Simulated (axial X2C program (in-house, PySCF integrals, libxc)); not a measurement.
## Relativistic diatomic calculation, with input and output: PbS⁻

PbS⁻, single determinant with Ω = 3/2. Level asked for: HF, two-component X2C with atomic mean-field Coulomb and Gaunt terms, Pb dyall-acv3z, S dyall-av3z (cores contracted) (axial X2C program (in-house, PySCF integrals, libxc)).

**Input file**
```
{"zs": [82, 16], "q": -1, "bas": ["dyall-acv3z", "dyall-av3z"], "levels": ["PBE0", "HF", "TPSS"], "cc": true, "r0": 2.29, "thr": -1.0, "nmax": 90, "npts": 10, "nst": 2, "ntry": 6}
```

The line is the task of a batch: nuclear charges, charge, bases, the levels to run, a first guess of the distance and further settings. This report covers HF with spin-orbit coupling. The log is that of the reference distance 2.381 Å.

Hardware: 1 thread of Intel Xeon @ 2.60GHz (Ice Lake), 24 GiB of memory available, shared host.

The run was one of a batch that the task file lists, launched with:
```bash
python <driver script> task.json out
```

**The program's output**
```
two-component X2C + atomic mean field  HF
basis functions 240  fitting functions 1245  grid points 5082
iter        total energy     max residual
   1     -21284.704886794     1.04e+00
   2     -21284.745438305     1.54e-02
   3     -21284.747004839     3.79e-02
   4     -21284.747458342     9.87e-03
   5     -21284.747687879     7.82e-03
   6     -21284.747980344     1.82e-02
   7     -21284.748199290     1.21e-02
   8     -21284.748508619     2.23e-03
   9     -21284.748754903     9.39e-03
  10     -21284.748930256     9.44e-03
  11     -21284.749000518     3.10e-03
  12     -21284.749033892     1.92e-03
  13     -21284.749056150     3.65e-03
  14     -21284.749077407     2.55e-03
  15     -21284.749091164     3.26e-04
  16     -21284.749097906     8.34e-04
  17     -21284.749100757     7.72e-04
  18     -21284.749101812     2.28e-04
  19     -21284.749102132     7.38e-05
  20     -21284.749102197     1.03e-04
  21     -21284.749102207     2.91e-05
  22     -21284.749102209     2.34e-06
converged
one-electron -29709.70060017  Coulomb 8568.09735693  exact exchange -414.48389872  xc functional 0.00000000  nuclear repulsion 291.59197847  atomic mean-field constant -20.25393871
```

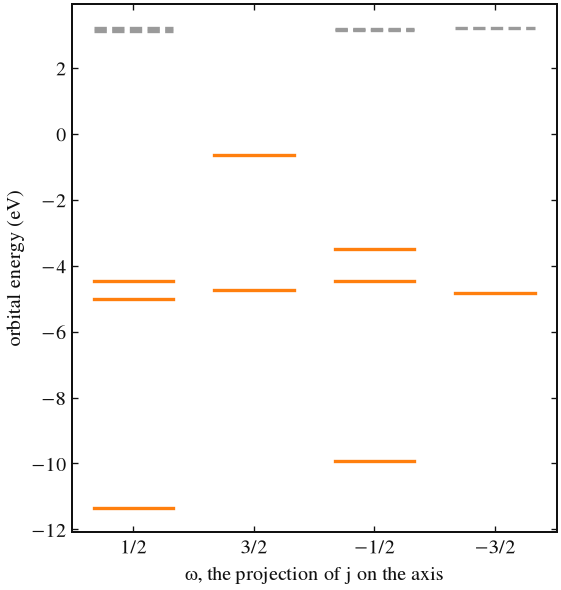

**Figure 1.** Orbital energies near the frontier at 2.38 Å, filled (solid) and empty (dashed). The highest filled spinor (3/2; 69 % Pb p, 11 % Pb d) lies at −0.65 eV, the lowest empty one (1/2; 88 % Pb p, 11 % Pb s) at 3.10 eV.

**What the run reported**

| quantity | value |
| --- | --- |
| outcome | not converged in a step after the SCF shown |
| wall time | 10 s |
| peak memory | 0.72 GiB |

**Diagnosis**

The SCF whose log is shown converged, but a later step did not. The run therefore gave no full result. Hartree–Fock lacks correlation, so it usually binds too weakly.
